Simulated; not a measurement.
# States layer by layer in 2H-MoS₂ under honeycomb ZnO

The density of states of 2H-MoS₂ under honeycomb ZnO, projected onto the atoms of each layer (PBE-D3(BJ), 18 × 18 k-points in the plane). Symbols along the top name the layers, the dashed line is the valence edge. The brightest or darkest 1 % of values share one colour.

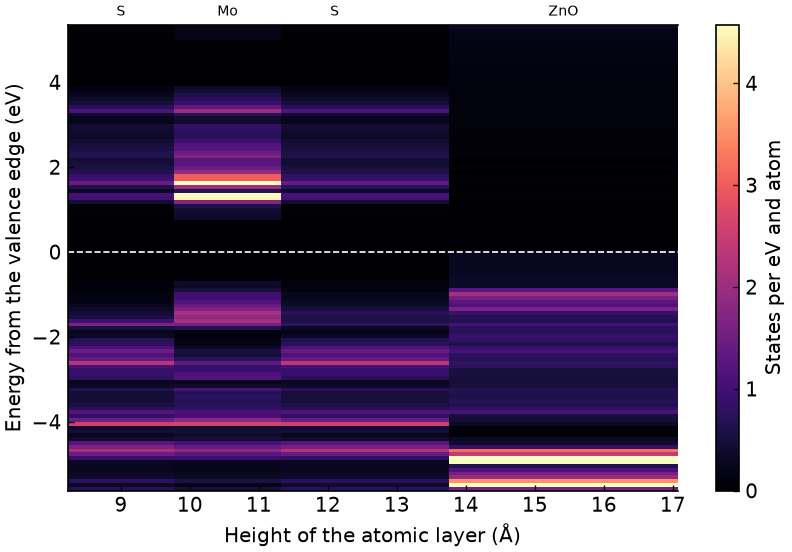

On this mesh of k-points the gap is 0.65 eV, and no layer has states in it. In the top 1 eV of the valence band the ZnO layer at 15.4 Å has the most states per atom (0.51 per eV), in the lowest 1 eV of the conduction band the Mo layer at 10.5 Å (1.75). Both sheets share one cell in the plane, so at least one of them is strained.

Unless a measurement is named, the values are calculated.

Run time: 58 s on 2 threads of Intel Xeon at 2.50GHz (Skylake/Cascade Lake), shared host (SCF, bands and DOS, PBE-D3(BJ), ZnMoS2O, 5 atoms, k-mesh 18×18×1, cutoff 420 eV).
